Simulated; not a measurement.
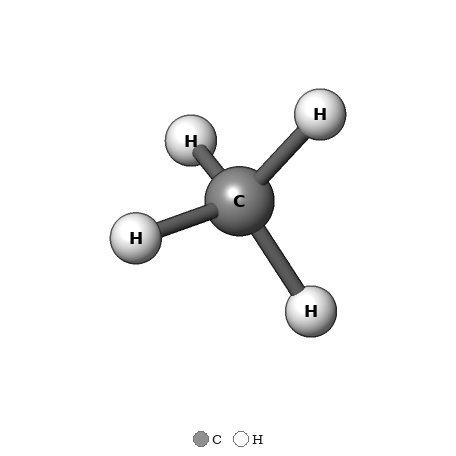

Harmonic vibrations computed with RKS PBE0-D4/def2-TZVP at a stationary point of the same level.

Minimum or transition state?

A minimum: no imaginary frequency, and the lowest mode lies at 1326 cm⁻¹.

List the wavenumbers.

9 modes: 1326, 1326, 1326, 1551, 1551, 3047, 3168, 3168, 3168 cm⁻¹.

The PBE0-D4/def2-TZVP vibrational analysis behind this (5 atoms in its input) took 3 s (wall time) on 4 threads of Arm Neoverse V2. The host was shared with other jobs. The program was a development build.
